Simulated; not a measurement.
# Pulling a contact apart: apex-to-apex contact, between Co electrodes

Runs of an apex-to-apex contact, between Co electrodes, by PBE; each point is a run of its own.

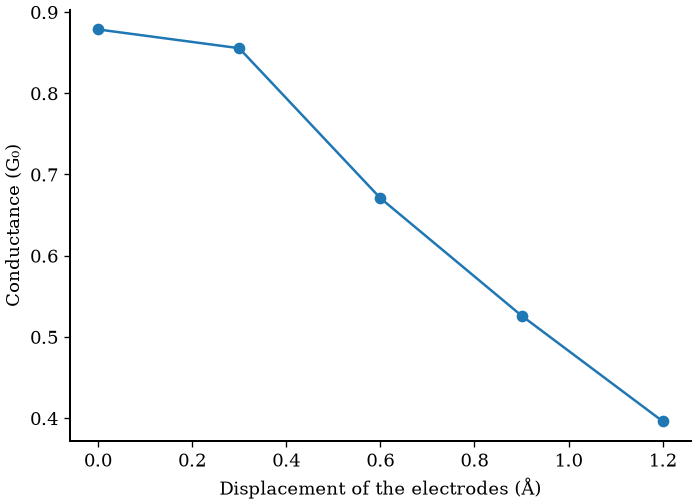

The conductance goes from 0.88 G₀ at 0.0 Å to 0.40 at 1.2 Å. Single conductances are uncertain: the largest of the program's own error estimates, for the mesh of k-points, reaches 44 %, and others add to it. Displacements count from the starting structure.

| Displacement of the electrodes (Å) | Conductance (G₀) |
| --- | --- |
| 0 | 0.88 |
| 0.3 | 0.86 |
| 0.6 | 0.67 |
| 0.9 | 0.53 |
| 1.2 | 0.40 |

Values given without a source come from calculations.

Wall times in the study that this comes from, which may hold more runs than are used here (SCF and transmission, PBE, spin-polarised, Co, 62 atoms, k-mesh 4×4×1, cutoff 420 eV): 5 runs, 99 s to 2.6 min each, on 1 × NVIDIA GB200 (shared by up to 2 runs) with 16 threads of Arm Neoverse V2, shared host.
